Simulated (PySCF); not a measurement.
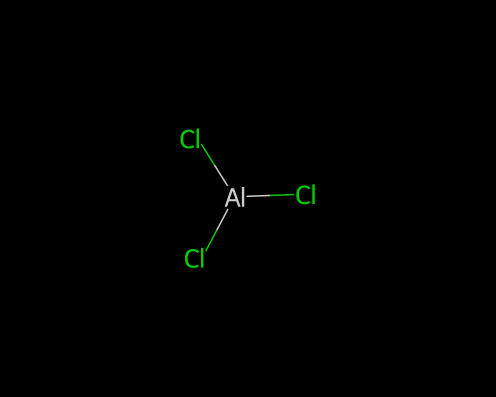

2D structure.

Transcribe the drawing into SMILES.

[Cl][Al]([Cl])[Cl]

Give the formula, hydrogens included.

AlCl3.

An optimisation with PBE0-D3(BJ)/def2-SVP gave a structure of which point group?

D3h.

The parts below concern this one geometry. Atoms keep their numbers from picture to picture. The geometry was computed by an optimisation with PBE0-D3(BJ)/def2-SVP. No frequency run is at hand to confirm it as a minimum.

**Shape**

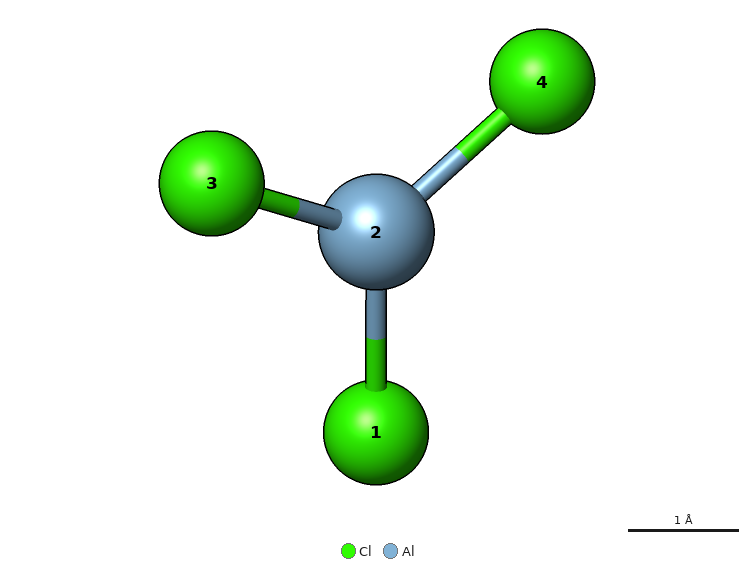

The atoms are numbered. No frequency run is at hand to confirm it as a minimum.

How are the neighbours of atom 2 arranged?

Al2 has 3 neighbours (Cl1 at 2.08, Cl3 at 2.08, Cl4 at 2.08 Å); the arrangement is trigonal planar.

**NMR shielding**

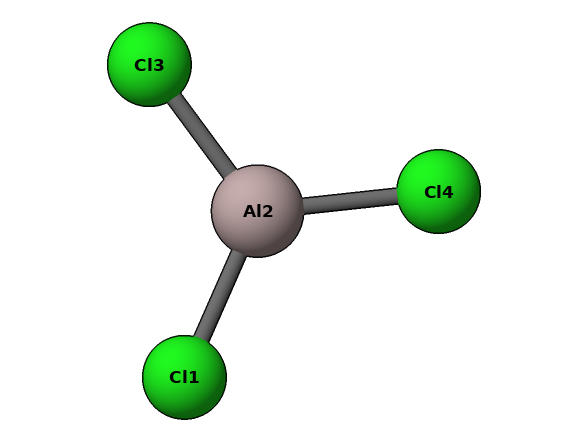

No frequency run is at hand to confirm it as a minimum. Method: GIAO PBE0/pcSseg-1 NMR shielding, non-relativistic, IEF-PCM acetonitrile (PySCF 2.14.0). Principal shieldings σ11 ≤ σ22 ≤ σ33, span Ω = σ33 − σ11, skew κ = 3(σiso − σ22)/Ω.

Give the shielding tensors of the Al atoms.

```json
{"atom": "Al2", "σ11": "361.5", "σ22": "454.1", "σ33": "454.7", "σiso": "423.5", "Ω": "93.2", "κ": "−0.99"}
```

Shieldings and span in ppm.

**Polarisability**

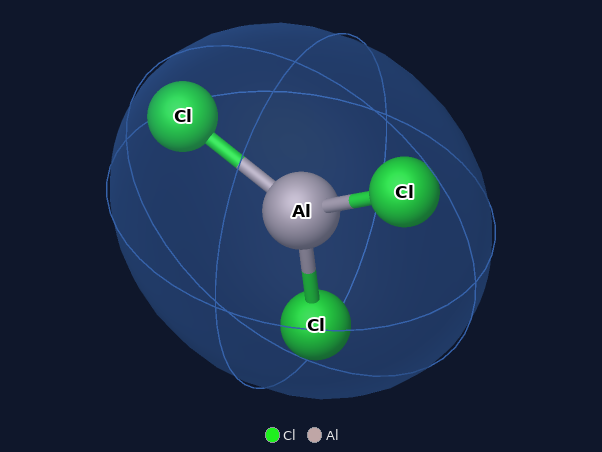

The ellipsoid shows the static dipole polarisability: its half-axes are proportional to the principal values. No frequency run is at hand to confirm it as a minimum. Method: CAM-B3LYP/def2-SVPD in acetonitrile (IEF-PCM) (PySCF 2.14.0).

Give the principal values, the mean and the anisotropy.

Principal values 68.8, 87.5, 87.6 bohr³; mean 81.3 bohr³ (12.05 Å³); anisotropy 18.8 bohr³, so the longest axis is 1.27 times the shortest.

**Levels of theory compared**

No frequency run is at hand to confirm it as a minimum. Program: PySCF 2.14.0.

Compare HOMO energy (eV), HOMO–LUMO gap (eV) at these levels: CAM-B3LYP/def2-SVPD; CAM-B3LYP/def2-SVPD in acetonitrile (IEF-PCM); CAM-B3LYP/def2-SVPD in dichloromethane (IEF-PCM); PBE0/pcSseg-1 in acetonitrile (IEF-PCM); PBE0/pcSseg-1 in dichloromethane (IEF-PCM).

```json
{"level": "CAM-B3LYP/def2-SVPD", "HOMO energy (eV)": "−10.83", "HOMO–LUMO gap (eV)": "10.06"}
{"level": "CAM-B3LYP/def2-SVPD in acetonitrile (IEF-PCM)", "HOMO energy (eV)": "−10.63", "HOMO–LUMO gap (eV)": "10.29"}
{"level": "CAM-B3LYP/def2-SVPD in dichloromethane (IEF-PCM)", "HOMO energy (eV)": "−10.65", "HOMO–LUMO gap (eV)": "10.26"}
{"level": "PBE0/pcSseg-1 in acetonitrile (IEF-PCM)", "HOMO energy (eV)": "−9.28", "HOMO–LUMO gap (eV)": "8.31"}
{"level": "PBE0/pcSseg-1 in dichloromethane (IEF-PCM)", "HOMO energy (eV)": "−9.31", "HOMO–LUMO gap (eV)": "8.26"}
```

Wall-clock times with 4 atoms in the input: PBE0/pcSseg-1 NMR shielding (2 runs), 5 to 6.8 s each; TDDFT CAM-B3LYP/def2-SVPD (3 runs), 5.9 to 6.6 s each; PBE0-D3(BJ)/def2-SVP geometry optimisation, 14 s. They ran on one thread (processor not recorded). This isn't a like-for-like benchmark.
